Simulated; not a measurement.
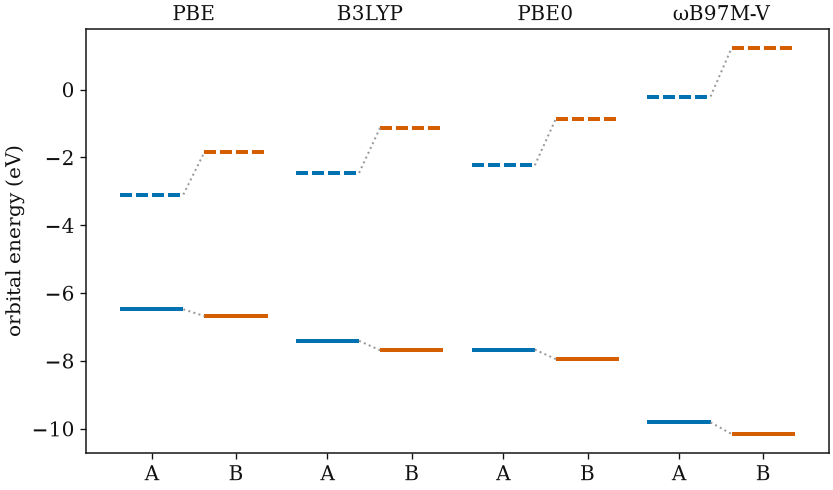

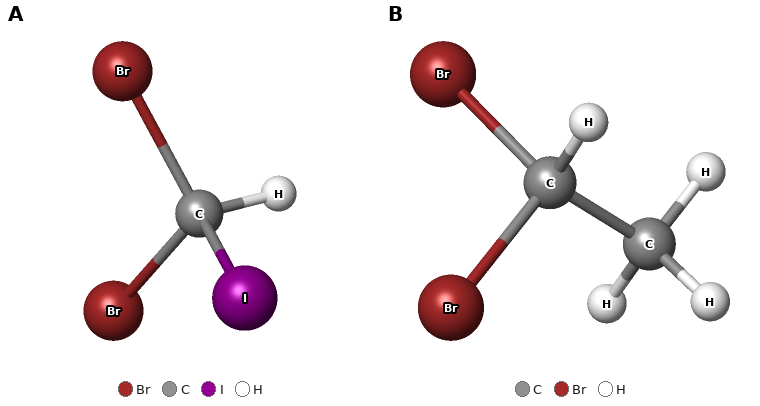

One change: A, CHBr₂I (SMILES BrC(Br)I), becomes B, C₂H₄Br₂ (SMILES CC(Br)Br). I on C is replaced by CH₃. HOMO (solid) and LUMO (dashed) computed in def2-TZVPP at PBE0-D4/def2-TZVP geometries, both minima by their frequencies, gas phase. Empty levels above zero depend strongly on the basis.

What does the change do to HOMO and LUMO?

Answer. PBE: the HOMO falls by 0.20 eV, the LUMO rises by 1.25 eV, and the separation goes from 3.38 to 4.84 eV. B3LYP: the HOMO falls by 0.28 eV, the LUMO rises by 1.33 eV, and the separation goes from 4.95 to 6.57 eV. PBE0: the HOMO falls by 0.28 eV, the LUMO rises by 1.38 eV, and the separation goes from 5.43 to 7.09 eV. ωB97M-V: the HOMO falls by 0.35 eV, the LUMO rises by 1.43 eV, and the separation goes from 9.61 to 11.39 eV.

Do the functionals agree on the effect?

Answer. They agree on the direction for both levels; the HOMO shift lies between −0.35 and −0.20 eV and the LUMO shift between 1.25 and 1.43 eV, while the separations themselves differ by up to 6.6 eV between functionals.

Known limits of this run: core potentials past krypton; spin-orbit coupling is left out, and with I it can shift these values.
